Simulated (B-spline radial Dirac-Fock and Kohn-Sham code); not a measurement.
Astatine in charge state +3 (At³⁺), configuration [Xe] 4f14 5d10 6s2 6p2. Level of theory: independent-particle rates on relativistic LDA orbitals of the hole state (multipoles to L = 3), energies from Dirac–Fock ΔSCF; calculated with a B-spline radial code. Widths ruled by Coster–Kronig decay come out up to twice the measured ones in this model.

Before looking at the plot, say what to expect. Its caption: X-ray emission lines that fill an N3 (4p3/2) hole, as sticks. Multiplet splitting by the open shell is left out.

The strongest line is N3-N5 at 254.4 eV with 35.4 % of the photons, then N3-O1 at 559.7 eV (35 %), N3-O5 at 722.3 eV (17 %), N3-P1 at 746.8 eV (6.5 %), N3-O4 at 718.4 eV (2.9 %). The hole has a width of 8.07 eV and a fluorescence yield of 3.83 × 10⁻⁴.

Here it is:

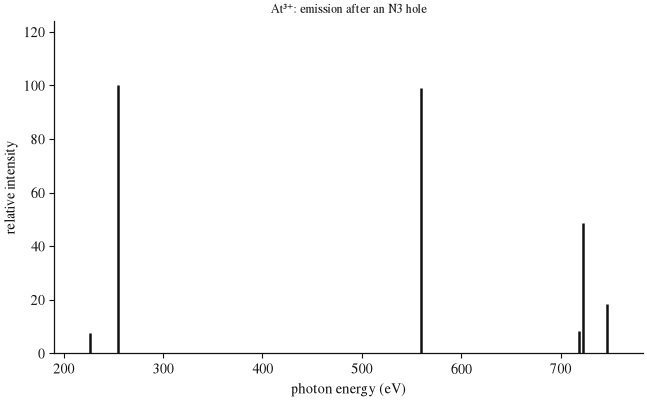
